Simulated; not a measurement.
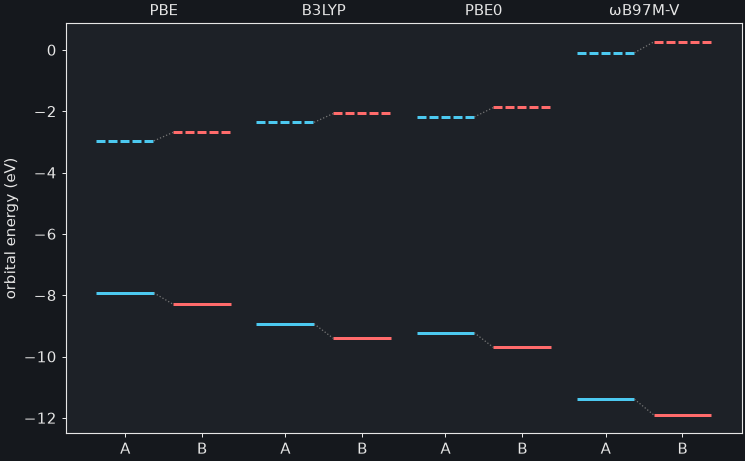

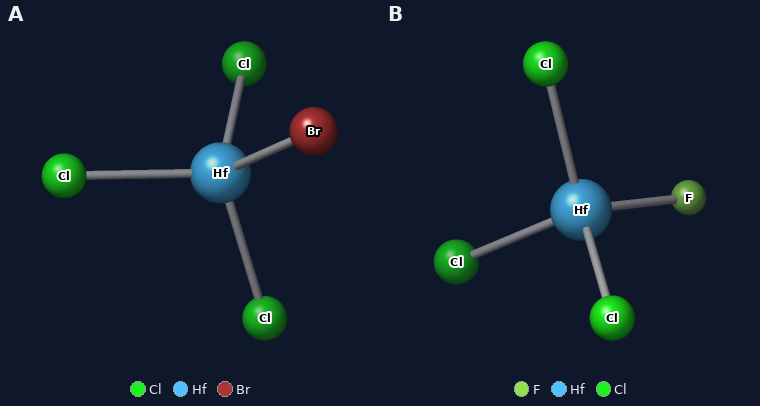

One change: A, HfBrCl₃ (SMILES [Cl][Hf]([Cl])([Cl])[Br]), becomes B, HfCl₃F (SMILES [F][Hf]([Cl])([Cl])[Cl]). Br on Hf is replaced by F. HOMO (solid) and LUMO (dashed) computed in def2-TZVPP at PBE0-D4/def2-TZVP geometries, both minima by their frequencies, gas phase. Empty levels above zero depend strongly on the basis.

Q: What does the change do to HOMO and LUMO?

A: PBE: the HOMO falls by 0.37 eV, the LUMO rises by 0.28 eV, and the separation goes from 4.96 to 5.61 eV. B3LYP: the HOMO falls by 0.47 eV, the LUMO rises by 0.29 eV, and the separation goes from 6.57 to 7.33 eV. PBE0: the HOMO falls by 0.48 eV, the LUMO rises by 0.31 eV, and the separation goes from 7.04 to 7.83 eV. ωB97M-V: the HOMO falls by 0.51 eV, the LUMO rises by 0.35 eV, and the separation goes from 11.30 to 12.16 eV.

Q: Do the functionals agree on the effect?

A: They agree on the direction for both levels; the HOMO shift lies between −0.51 and −0.37 eV and the LUMO shift between 0.28 and 0.35 eV, while the separations themselves differ by up to 6.6 eV between functionals.

Caveats: core potentials past krypton; spin-orbit coupling is left out, and with Hf it can shift these values.
